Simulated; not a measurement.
# Bond angles in 63SiO₂–17ZnO–10K₂O–10CaO (mol %) glass

A 63SiO₂–17ZnO–10K₂O–10CaO (mol %) glass at 2.79 g/cm³. 142 atoms were melted at 4000 K with the pair potential of Pedone and co-workers (2006) and cooled to 300 K at 200 K/ps; the structure is a snapshot at 300 K.

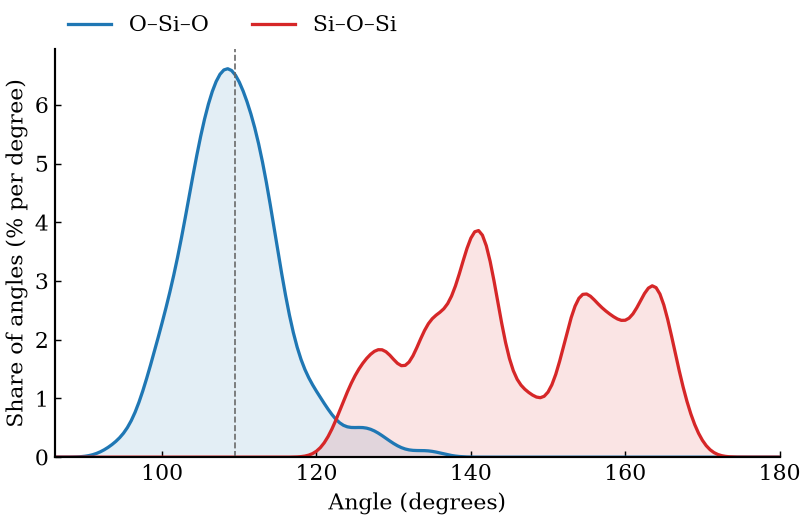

The O–Si–O angles average 109.3° with a standard deviation of 6.5°; every Si atom has four neighbours, and a regular tetrahedron has 109.5° (dashed). The Si–O–Si angles average 146.5° with a standard deviation of 12.7°. So the units are much alike, while the way they join varies: that is where the disorder of the network sits. The curves are smoothed by 2°.

Unless a measurement is named, the values are calculated.

Run time: 42 s on 4 threads of Arm Neoverse V1, shared host (SCF, PBE, K10Ca5Zn9Si33O85, 142 atoms, k-mesh 1×1×1, cutoff 420 eV).
